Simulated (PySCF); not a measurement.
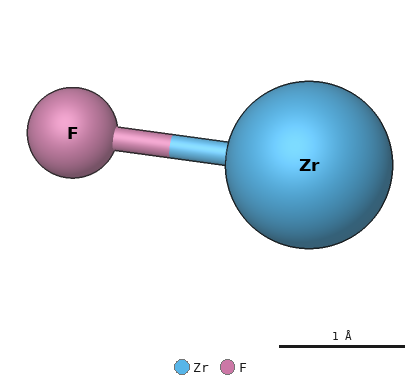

A diatomic species, drawn at its CCSD/def2-TZVPPD (ROHF) bond length. State: charge −1, triplet. Singly occupied orbitals: δ↑↑. Program: PySCF 2.14.0; Zr def2-TZVPPD with ECP28, F def2-TZVPPD; scalar-relativistic core potentials.

Give the equilibrium distance, the harmonic wavenumber and the dissociation energy to ground-configuration atoms with B2PLYP/def2-TZVPPD (UKS); CCSD(T)/def2-TZVPPD (ROHF); CCSD/def2-TZVPPD (ROHF); MP2/def2-TZVPPD (ROHF); PBE0/def2-TZVPPD (UKS); PBEsol/def2-TZVPPD (UKS); SCS-MP2/def2-TZVPPD (ROHF); TPSSh/def2-TZVPPD (UKS); r2SCAN/def2-TZVPPD (UKS).

The species is ZrF⁻.

```csv
level,r_e (Å),ω_e (cm⁻¹),D_e (eV)
B2PLYP/def2-TZVPPD (UKS),1.939,573,3.60
CCSD(T)/def2-TZVPPD (ROHF),1.945,572,3.87
CCSD/def2-TZVPPD (ROHF),1.948,569,3.76
MP2/def2-TZVPPD (ROHF),1.934,576,3.61
PBE0/def2-TZVPPD (UKS),1.926,582,3.99
PBEsol/def2-TZVPPD (UKS),1.908,601,4.36
SCS-MP2/def2-TZVPPD (ROHF),1.945,567,3.43
TPSSh/def2-TZVPPD (UKS),1.932,582,3.96
r2SCAN/def2-TZVPPD (UKS),1.931,580,4.20
```

The determinant isn't a pure spin state (⟨S²⟩ up to 2.41).
